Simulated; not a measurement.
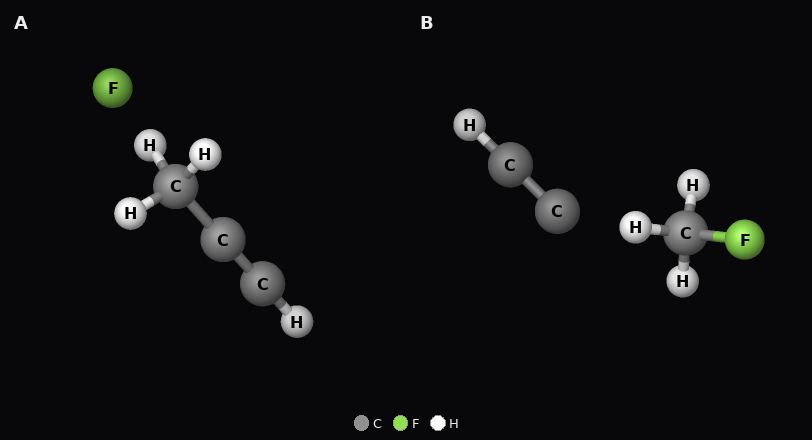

2 stationary structures of one formula. Charge −1, singlet. Geometries: PBE0-D4/def2-TZVPD. Electronic energies: RHF-CCSD(T) (frozen core)/def2-TZVPPD, without zero-point energy. No frequency run is at hand to confirm each as a minimum. Each is one conformer, not always the lowest.

### Which structure is the most stable?

A is lowest (Cs); B lies 1.316 eV above it.

Two timed runs behind this (CCSD(T)/def2-TZVPPD; inputs of 8 atoms) took 1.7 min of wall time each, on 2 threads of Arm Neoverse V2. The hosts were shared, so the times are rough. The program was a development build.
